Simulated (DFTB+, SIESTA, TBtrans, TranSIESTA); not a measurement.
# Transport through 1,7-heptanedithiolate between two Pt chains

Which level of theory is enough for the transmission of 1,7-heptanedithiolate between two Pt chains? The current runs along the third cell vector; the first and last atoms are layers of the leads.

Method: PBE, numerical atomic orbitals (DZP), PseudoDojo norm-conserving files converted to PSML; other levels are named step by step, in the first sound run; inputs show where later runs differ, in SIESTA 5.4.2, TranSIESTA 5.4.2, TBtrans 5.4.2, DFTB+ 25.1 and DFTB+ 25.1, with a numpy script.

### 1. The starting structure

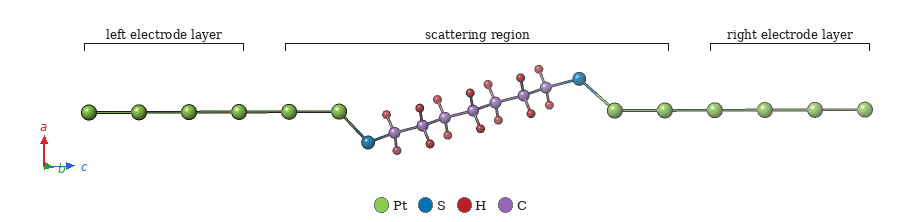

The cell as given, from the side, with the c axis across the page (platinum green, sulfur blue, hydrogen red, carbon purple).

The cell holds 35 atoms: 12 Pt, 2 S, 14 H and 7 C. Cell: a = 10.322 Å, b = 11.770 Å, c = 39.620 Å, α = 90.0°, β = 90.0°, γ = 90.0°. Regions: left electrode layer, 4 atoms (4 Pt); scattering region, 27 atoms (4 Pt, 2 S, 14 H and 7 C); right electrode layer, 4 atoms (4 Pt). Vacuum lies along a and b. The structure's axis is c.

As a file:

```xyz
35
Lattice="10.3218 0.0000 0.0000 0.0000 11.7702 0.0000 0.0000 0.0000 39.6205" Properties=species:S:1:pos:R:3
Pt    5.1609    5.8851    1.2000
Pt    5.1609    5.8851    3.6000
Pt    5.1609    5.8851    6.0000
Pt    5.1609    5.8851    8.4000
Pt    5.1609    5.8851   10.8000
Pt    5.1609    5.8851   13.2000
S     3.6741    4.9271   14.7474
H     4.9495    3.2578   15.9052
C     4.1037    3.8965   16.1791
H     3.2500    3.2500   16.4062
H     5.3033    5.4173   17.1445
C     4.4532    4.7660   17.3837
H     3.6053    5.4142   17.6390
H     5.6562    3.2525   18.3499
C     4.8082    3.9026   18.5973
H     3.9616    3.2504   18.8442
H     6.0083    5.4166   19.5637
C     5.1609    4.7653   19.8102
H     4.3135    5.4166   20.0567
H     6.3602    3.2504   20.7763
C     5.5136    3.9026   21.0232
H     4.6655    3.2525   21.2705
H     6.7165    5.4142   21.9815
C     5.8686    4.7660   22.2368
H     5.0185    5.4173   22.4759
H     7.0718    3.2500   23.2143
C     6.2181    3.8965   23.4414
H     5.3723    3.2578   23.7152
S     6.6477    4.9271   24.8731
Pt    5.1609    5.8851   26.4205
Pt    5.1609    5.8851   28.8205
Pt    5.1609    5.8851   31.2205
Pt    5.1609    5.8851   33.6205
Pt    5.1609    5.8851   36.0205
Pt    5.1609    5.8851   38.4205
```

### 2. Bulk run of the lead

The half-infinite leads enter through self-energies, which come from the Hamiltonian of one bulk principal layer. This run also gives the lead's Fermi level, to which the junction is matched.

File ELEC.fdf:

```
SystemLabel ELEC
NumberOfAtoms 4
NumberOfSpecies 4
%block ChemicalSpeciesLabel
  1 78 Pt
  2 16 S
  3 1 H
  4 6 C
%endblock ChemicalSpeciesLabel
LatticeConstant 1.0 Ang
%block LatticeVectors
  10.321802 0.000000 0.000000
  0.000000 11.770167 0.000000
  0.000000 0.000000 9.600000
%endblock LatticeVectors
AtomicCoordinatesFormat Ang
%block AtomicCoordinatesAndAtomicSpecies
  5.160901 5.885083 1.200000 1
  5.160901 5.885083 3.600000 1
  5.160901 5.885083 6.000000 1
  5.160901 5.885083 8.400000 1
%endblock AtomicCoordinatesAndAtomicSpecies
XC.Functional GGA
XC.Authors PBE
PAO.BasisSize DZP
PAO.EnergyShift 0.01 Ry
PAO.SplitNorm 0.15
Mesh.Cutoff 300 Ry
ElectronicTemperature 300 K
Spin non-polarized
MaxSCFIterations 200
SCF.MustConverge true
SCF.DM.Tolerance 0.0001
SCF.H.Tolerance 0.001 eV
SCF.Mixer.Method Pulay
SCF.Mixer.Weight 0.1
SCF.Mixer.History 10
WriteMullikenPop 1
%block kgrid.MonkhorstPack
  1 0 0 0.0
  0 1 0 0.0
  0 0 32 0.0
%endblock kgrid.MonkhorstPack
Diag.ParallelOverK true
TS.HS.Save true
```

Run with:

```
OMP_NUM_THREADS=1 siesta ELEC.fdf > dzp.lead.out
```

The log of the run:

```text
[set-up: chosen lines alone; mixer, timer, moment and ruler lines and repeats of a warning are left out throughout]
                           *  WELCOME TO SIESTA  *
reinit: Reading from file ELEC.fdf
reinit: System Label: ELEC
Semicore shell(s) with  8 electrons included in the valence for Pt
%block PAO.Basis                 # Define Basis set
# WARNING: This information might be incomplete!
Pt                    5                    # Species label, number of l-shells
 n=5   0   1                         # n, l, Nzeta
   2.496
   1.000
 n=6   0   2                         # n, l, Nzeta
   6.393      4.658
   1.000      1.000
 n=5   1   1                         # n, l, Nzeta
   2.949
   1.000
 n=6   1   1                         # n, l, Nzeta
   6.393
   1.000
 n=5   2   2                         # n, l, Nzeta
   4.859      3.270
   1.000      1.000
S                     2                    # Species label, number of l-shells
 n=3   0   2                         # n, l, Nzeta
   4.449      3.085
   1.000      1.000
 n=3   1   2 P   1                   # n, l, Nzeta, Polarization, NzetaPol
   5.501      3.851
   1.000      1.000
H                     1                    # Species label, number of l-shells
 n=1   0   2 P   1                   # n, l, Nzeta, Polarization, NzetaPol
   5.233      3.529
   1.000      1.000
C                     2                    # Species label, number of l-shells
 n=2   0   2                         # n, l, Nzeta
   4.484      3.048
   1.000      1.000
 n=2   1   2 P   1                   # n, l, Nzeta, Polarization, NzetaPol
   5.436      3.692
   1.000      1.000
%endblock PAO.Basis
siesta: System type = chain
initatomlists: Number of atoms, orbitals, and projectors:      4    76   128
redata: Spin configuration                          = none
redata: Mesh Cutoff                                 =   300.0000 Ry
redata: Max. number of SCF Iter                     =      200
Total number of electrons:    72.000000
siesta: k-grid: Number of k-points = 17
Attempting to read DM from file... Failed...
InitMesh: MESH = 108 x 128 x 108 = 1492992
InitMesh: Mesh cutoff (required, used) =   300.000   302.579 Ry
[...]
iscf     Eharris(eV)        E_KS(eV)     FreeEng(eV)     dDmax    Ef(eV) dHmax(eV)
   scf:    1   -14132.248006   -14176.090719   -14176.103094  1.697208 -1.582117 17.537372
   scf:    2   -14193.560701   -14185.301183   -14185.313094  0.422780 -2.504691 12.667376
   scf:    3   -14199.368472   -14195.280961   -14195.293696  0.929474 -5.102962  0.641797
   scf:    4   -14195.007945   -14195.200456   -14195.214205  0.115457 -5.483934  1.301131
   scf:    5   -14195.353818   -14195.307355   -14195.320337  0.073346 -5.221418  0.053738
   scf:    6   -14195.301666   -14195.304972   -14195.317883  0.009639 -5.252507  0.200600
   scf:    7   -14195.307638   -14195.307464   -14195.320501  0.016797 -5.197971  0.035448
   scf:    8   -14195.307567   -14195.307522   -14195.320560  0.001196 -5.201804  0.016649
   scf:    9   -14195.307552   -14195.307542   -14195.320577  0.001154 -5.205857  0.000320
mix: Pulay -- inversion failed, > SVD [rank/size] 4 / 8
   scf:   10   -14195.307542   -14195.307542   -14195.320577  0.000020 -5.205921  0.000022
SCF Convergence by DM+H criterion
max |DM_out - DM_in|         :     0.0000204352
max |H_out - H_in|      (eV) :     0.0000216751
SCF cycle converged after 10 iterations
[...]
siesta: E_KS(eV) =           -14195.3075
[...]
Max    0.000000    constrained
[...]
siesta: Final energy (eV):
siesta:  Band Struct. =   -2458.860233
siesta:       Kinetic =    4072.749544
siesta:       Hartree =   11900.734221
siesta:         Edftu =       0.000000
siesta:       Eso     =       0.000000
siesta:    Ext. field =       0.000000
siesta:         Exch. =   -2427.946301
siesta:         Corr. =    -151.180743
siesta:     Bulk bias =       0.000000
siesta:   Exch.-corr. =   -2579.127044
siesta:  Ion-electron =  -28489.763147
siesta:       Ion-ion =     900.098884
siesta:       Ekinion =       0.000000
siesta: D3 dispersion =       0.000000
siesta:         Total =  -14195.307542
siesta:         Fermi =      -5.205921
[...]
WARNING: BASIS_ENTHALPY and BASIS_HARRIS_ENTHALPY files are deprecated. They will be removed in future releases.
[...]
Mulliken Atomic Populations:
Atom #   charge [q] valence [e]  Species
     1    -0.000000   18.000000  Pt
     2    -0.000000   18.000000  Pt
     3     0.000000   18.000000  Pt
     4     0.000000   18.000000  Pt
--------------------
 Total    -0.000000
[...]
InitMesh               1       0.025       0.025     0.14
[...]
Job completed
Job completed
```

Wall time 18 s (1 MPI rank of Intel Xeon 6975P-C (Granite Rapids), shared host); peak memory 0.37 GiB.

Numbers from this step:

```
free energy                                    : -14195.3206 eV
Fermi energy                                   : -5.206 eV
orbitals                                       : 76
largest coupling past the next principal layer : 0 eV
```

SIESTA lists orbital radii in bohr. The longest on the lead's atoms, 6.39 bohr, is 3.38 Å, so two such orbitals overlap up to 6.77 Å; the nearest atoms of layers two apart are 12.00 Å apart. The projectors of the pseudopotentials let the Hamiltonian reach a little farther than the overlap.

The open system couples each principal layer to its neighbours alone. The stored Hamiltonian has no element past the next layer.

### 3. Self-consistent junction, 0 V, case PBE, DZP

This step: PBE, numerical atomic orbitals (DZP), PseudoDojo norm-conserving files converted to PSML; open system by non-equilibrium Green functions (TranSIESTA 5.4.2).

The scattering region is made self-consistent with the leads attached; the density comes from a contour in the complex plane, and the charge is free to flow in or out.

File DEV.fdf:

```
SystemLabel DEV
NumberOfAtoms 35
NumberOfSpecies 4
%block ChemicalSpeciesLabel
  1 78 Pt
  2 16 S
  3 1 H
  4 6 C
%endblock ChemicalSpeciesLabel
LatticeConstant 1.0 Ang
%block LatticeVectors
  10.321802 0.000000 0.000000
  0.000000 11.770167 0.000000
  0.000000 0.000000 39.620465
%endblock LatticeVectors
AtomicCoordinatesFormat Ang
%block AtomicCoordinatesAndAtomicSpecies
  5.160901 5.885083 1.200000 1
  5.160901 5.885083 3.600000 1
  5.160901 5.885083 6.000000 1
  5.160901 5.885083 8.400000 1
  5.160901 5.885083 10.800000 1
  5.160901 5.885083 13.200000 1
  3.674150 4.927136 14.747388 2
  4.949475 3.257817 15.905235 3
  4.103660 3.896503 16.179075 4
  3.250000 3.250011 16.406167 3
  5.303295 5.417340 17.144549 3
  4.453171 4.765986 17.383693 4
  3.605321 5.414203 17.638987 3
  5.656244 3.252459 18.349929 3
  4.808196 3.902627 18.597260 4
  3.961587 3.250421 18.844164 3
  6.008295 5.416577 19.563727 3
  5.160902 4.765326 19.810235 4
  4.313510 5.416579 20.056743 3
  6.360205 3.250411 20.776304 3
  5.513604 3.902626 21.023210 4
  4.665549 3.252467 21.270544 3
  6.716500 5.414188 21.981478 3
  5.868641 4.765984 22.236774 4
  5.018526 5.417349 22.475917 3
  7.071800 3.250000 23.214306 3
  6.218142 3.896499 23.441394 4
  5.372322 3.257818 23.715232 3
  6.647653 4.927130 24.873082 2
  5.160901 5.885083 26.420465 1
  5.160901 5.885083 28.820465 1
  5.160901 5.885083 31.220465 1
  5.160901 5.885083 33.620465 1
  5.160901 5.885083 36.020465 1
  5.160901 5.885083 38.420465 1
%endblock AtomicCoordinatesAndAtomicSpecies
XC.Functional GGA
XC.Authors PBE
PAO.BasisSize DZP
PAO.EnergyShift 0.01 Ry
PAO.SplitNorm 0.15
Mesh.Cutoff 300 Ry
ElectronicTemperature 300 K
Spin non-polarized
MaxSCFIterations 200
SCF.MustConverge true
SCF.DM.Tolerance 0.002
SCF.H.Tolerance 0.03 eV
TS.SCF.DM.Tolerance 0.0001
TS.SCF.H.Tolerance 2.205e-04 Ry
SCF.Mixer.Method Pulay
SCF.Mixer.Weight 0.1
SCF.Mixer.History 10
WriteMullikenPop 1
%block kgrid.MonkhorstPack
  1 0 0 0.0
  0 1 0 0.0
  0 0 4 0.0
%endblock kgrid.MonkhorstPack
%block TS.Elecs
  Left
  Right
%endblock TS.Elecs
%block TS.Elec.Left
  HS ELEC.TSHS
  chemical-potential Left
  semi-inf-direction -A3
  electrode-position 1
  bulk true
  Eta 0.0001 eV
  Out-of-core true
  tbt.Out-of-core false
%endblock TS.Elec.Left
%block TS.Elec.Right
  HS ELEC.TSHS
  chemical-potential Right
  semi-inf-direction +A3
  electrode-position end -1
  bulk true
  Eta 0.0001 eV
  Out-of-core true
  tbt.Out-of-core false
%endblock TS.Elec.Right
%block TS.ChemPots
  Left
  Right
%endblock TS.ChemPots
%block TS.ChemPot.Left
  mu V/2
  contour.eq
    begin
      C-Left
      T-Left
    end
%endblock TS.ChemPot.Left
%block TS.Contour.C-Left
  part circle
  from -120.0 eV + V/2 to -10 kT + V/2
  points 40
  method g-legendre
%endblock TS.Contour.C-Left
%block TS.Contour.T-Left
  part tail
  from prev to inf
  points 10
  method g-fermi
%endblock TS.Contour.T-Left
%block TS.ChemPot.Right
  mu -V/2
  contour.eq
    begin
      C-Right
      T-Right
    end
%endblock TS.ChemPot.Right
%block TS.Contour.C-Right
  part circle
  from -120.0 eV - V/2 to -10 kT - V/2
  points 40
  method g-legendre
%endblock TS.Contour.C-Right
%block TS.Contour.T-Right
  part tail
  from prev to inf
  points 10
  method g-fermi
%endblock TS.Contour.T-Right
TS.Elecs.Neglect.Principal true
TS.Contours.Eq.Pole 2.5 eV
%block TS.Contours.nEq
  neq
%endblock TS.Contours.nEq
%block TS.Contour.nEq.neq
  part line
  from -|V|/2 - 5 kT to |V|/2 + 5 kT
  delta 0.02 eV
  method mid-rule
%endblock TS.Contour.nEq.neq
Diag.ParallelOverK true
SaveElectrostaticPotential true
DM.UseSaveDM true
SolutionMethod transiesta
TS.Voltage 0 eV
TS.SCF.dQ.Converge false
TS.Contours.nEq.Eta 0.005 eV
```

Run with:

```
OMP_NUM_THREADS=1 siesta DEV.fdf > dzp.scf0.out
```

The log of the run:

```text
[set-up: chosen lines alone; mixer, timer, moment and ruler lines and repeats of a warning are left out throughout]
                           *  WELCOME TO SIESTA  *
reinit: Reading from file DEV.fdf
reinit: System Label: DEV
Semicore shell(s) with  8 electrons included in the valence for Pt
# WARNING: This information might be incomplete!
siesta: System type = chain
initatomlists: Number of atoms, orbitals, and projectors:     35   415   546
redata: Spin configuration                          = none
redata: Mesh Cutoff                                 =   300.0000 Ry
redata: Max. number of SCF Iter                     =      200
Total number of electrons:   270.000000
siesta: k-grid: Number of k-points = 3
ts: Voltage                                         =    0.0000 Volts
ts: Electronic temperature                          =  300.000000 K
ts: Solution method                                 =    BTD
ts:           >> Electrodes <<
ts: >> Left
ts:   Semi-infinite direction for electrode         = negative wrt. E3
ts:   Chemical shift                                =    0.000000 eV
ts:   Electronic temperature                        =  300.000000 K
ts:   Bulk H, S in electrode region                 =    T
ts: >> Right
ts:   Semi-infinite direction for electrode         = positive wrt. E3
ts:   Chemical shift                                =    0.000000 eV
ts:   Electronic temperature                        =  300.000000 K
ts:   Bulk H, S in electrode region                 =    T
ts:            >> Residual contour <<
ts:    Number of poles                              =   16
ts:          >> Equilibrium contour <<
 Left principal cell is perfect!
 Right principal cell is perfect!
Attempting to read DM, EDM from TSDE file... Failed...
Attempting to read DM from file... Failed...
transiesta: Initialization run using siesta
InitMesh: MESH = 108 x 128 x 432 = 5971968
InitMesh: Mesh cutoff (required, used) =   300.000   302.579 Ry
[...]
iscf     Eharris(eV)        E_KS(eV)     FreeEng(eV)     dDmax    Ef(eV) dHmax(eV)
   scf:    1   -44285.875301   -44465.241902   -44465.268851  1.912178 -1.669090 20.856821
   scf:    2   -44456.936628   -44489.414144   -44489.468282  0.855621 -2.367486 40.606138
   scf:    3   -44389.277820   -44497.682579   -44497.712566  0.720151 -3.081599 23.650626
   scf:    4   -44362.204541   -44508.085760   -44508.136824  0.861199 -4.189555 36.272143
   scf:    5   -44466.448135   -44488.481107   -44488.537244  0.182536 -4.256279 43.055883
   scf:    6   -44570.434656   -44552.957198   -44552.974851  0.578816 -4.965432  6.355686
   scf:    7   -44548.444106   -44551.132302   -44551.152137  0.076836 -5.075255  9.480836
   scf:    8   -44554.140412   -44554.732231   -44554.750358  0.232485 -5.132574  2.507235
   scf:    9   -44553.135039   -44554.321534   -44554.345010  0.071708 -5.157014  3.738441
   scf:   10   -44554.262805   -44554.478809   -44554.504089  0.042517 -5.168930  3.968651
   scf:   11   -44554.972219   -44555.113050   -44555.135609  0.061383 -5.166938  1.222653
   scf:   12   -44555.224696   -44555.180695   -44555.203103  0.010167 -5.169866  0.657434
   scf:   13   -44555.198470   -44555.212946   -44555.235484  0.021116 -5.170981  0.914874
   scf:   14   -44555.229806   -44555.227419   -44555.251738  0.010877 -5.173509  0.650229
   scf:   15   -44555.249019   -44555.248873   -44555.273538  0.008701 -5.176388  0.146134
   scf:   16   -44555.249785   -44555.250856   -44555.276131  0.006783 -5.176963  0.082467
   scf:   17   -44555.251159   -44555.251317   -44555.276619  0.001847 -5.176087  0.056387
   scf:   18   -44555.251521   -44555.251464   -44555.276877  0.000992 -5.177275  0.047400
   scf:   19   -44555.251963   -44555.251789   -44555.277288  0.001987 -5.179546  0.024984
SCF Convergence by DM+H criterion
max |DM_out - DM_in|         :     0.0019871970
max |H_out - H_in|      (eV) :     0.0249835700
SCF cycle converged after 19 iterations
[...]
*  WELCOME TO TRANSIESTA  *
[...]
transiesta: Charge distribution, target =    270.00000
Total charge                  [Q]  :    270.00000
Device                        [D]  :    125.19022
Left                          [E1] :    71.25970
Left                 / device [C1] :     0.76419
Right                         [E2] :    71.25992
Right                / device [C2] :     0.76419
Other                         [O]  :      0.76178
Excess charge                [dQ]  :  2.04636E-12
ts-q:         D        E1        C1        E2        C2         dQ
ts-q:   125.225    71.260     0.808    71.260     0.809  0.123E+00
[...]
iscf     Eharris(eV)        E_KS(eV)     FreeEng(eV)     dDmax    Ef(eV) dHmax(eV)
ts-scf:    1   -54431.743537   -54429.027867   -54429.027867  0.078033 -5.179546  1.180668
ts-q:   124.798    71.260     0.795    71.260     0.794 -0.331E+00
ts-scf:    2   -54420.925765   -54425.513091   -54425.513091  0.076451 -5.179546  4.218875
ts-q:   125.364    71.260     0.790    71.260     0.792  0.228E+00
ts-scf:    3   -54430.971007   -54428.723968   -54428.723968  0.081453 -5.179546  2.078693
ts-q:   125.223    71.260     0.790    71.260     0.790  0.842E-01
ts-scf:    4   -54426.595954   -54427.728107   -54427.728107  0.035976 -5.179546  0.393900
ts-q:   125.172    71.260     0.789    71.260     0.789  0.305E-01
ts-scf:    5   -54426.873863   -54427.312051   -54427.312051  0.009310 -5.179546  0.248701
ts-q:   125.165    71.260     0.781    71.260     0.781  0.925E-02
ts-scf:    6   -54425.966641   -54426.644493   -54426.644493  0.007987 -5.179546  0.061948
ts-q:   125.177    71.260     0.781    71.260     0.781  0.200E-01
ts-scf:    7   -54426.709600   -54426.675828   -54426.675828  0.001798 -5.179546  0.040774
ts-q:   125.178    71.260     0.781    71.260     0.781  0.206E-01
ts-scf:    8   -54426.657852   -54426.666779   -54426.666779  0.000493 -5.179546  0.042386
ts-q:   125.169    71.260     0.780    71.260     0.780  0.111E-01
ts-scf:    9   -54426.551544   -54426.610493   -54426.610493  0.001482 -5.179546  0.031905
ts-q:   125.177    71.260     0.781    71.260     0.781  0.200E-01
ts-scf:   10   -54426.754562   -54426.681489   -54426.681489  0.001153 -5.179546  0.038683
ts-q:   125.172    71.260     0.780    71.260     0.781  0.149E-01
ts-scf:   11   -54426.613193   -54426.648020   -54426.648020  0.000726 -5.179546  0.001900
ts-q:   125.172    71.260     0.780    71.260     0.781  0.148E-01
ts-scf:   12   -54426.652064   -54426.650057   -54426.650057  0.000073 -5.179546  0.001039
SCF Convergence by DM+H criterion
max |DM_out - DM_in|         :     0.0000730525
max |H_out - H_in|      (eV) :     0.0010394595
     Q(TS) - Q(dev)          :     0.0147529945
SCF cycle converged after 12 iterations
[...]
siesta: E_KS(eV) =           -44555.6822
[...]
Max    1.711436    constrained
[...]
Max    1.711436    constrained
[...]
transiesta: Charge distribution, target =    270.00000
Total charge                  [Q]  :    270.01475
Device                        [D]  :    125.17236
Left                          [E1] :    71.25970
Left                 / device [C1] :     0.78046
Right                         [E2] :    71.25992
Right                / device [C2] :     0.78053
Other                         [O]  :      0.76178
Excess charge                [dQ]  :  1.47530E-02
[...]
siesta: Final energy (eV):
siesta:  Band Struct. =   -8030.866140
siesta:       Kinetic =   13424.875362
siesta:       Hartree =   39679.879324
siesta:         Edftu =       0.000000
siesta:       Eso     =       0.000000
siesta:    Ext. field =       0.000000
siesta:         Exch. =   -7939.738013
siesta:         Corr. =    -514.352076
siesta:     Bulk bias =       0.000000
siesta:   Exch.-corr. =   -8454.090089
siesta:  Ion-electron =  -94498.740461
siesta:       Ion-ion =    5292.393645
siesta:       Ekinion =       0.000000
siesta: D3 dispersion =       0.000000
siesta:         Total =  -44555.682219
ts:         E-dN  =       0.000000
ts:     Band Stru =   -3126.612713
ts:       Kinetic =    5284.197009
ts:      Ion-elec =  -96229.029946
ts:         Total =  -54426.650057
siesta:         Fermi =      -5.179546
[...]
WARNING: BASIS_ENTHALPY and BASIS_HARRIS_ENTHALPY files are deprecated. They will be removed in future releases.
[...]
dhscf: Vacuum level (max, mean) =    0.134232   -0.175875 eV
[...]
InitMesh               1       0.041       0.041     0.03
[...]
Job completed
Job completed
```

Elapsed: 2 min, on 1 MPI rank; peak memory 0.99 GiB.

Numbers from this step:

- orbitals: 415
- excess charge of the open region: 0.0148 e

The open region is not held to a fixed charge; it ends 0.015 electron over neutrality, which is small. The largest force on an atom between the electrode layers and over 3 Å from them is 2.0 eV/Å, so this geometry lies well off its minimum at this level.

(Continued in part 2 of 3.)

[Logs are printed without paths, hosts, clocks, repeated set-up lines and the standing remarks that a program may print on its own settings, such as how far it seeks lower states.]

[Hosts, paths, dates, database ids (printed as entryN), source tags and the programs' standing remarks are cut or masked in the printed files.]

[The hand estimate by Mott's formula is printed only where it lies within 25 % of the full integral.]
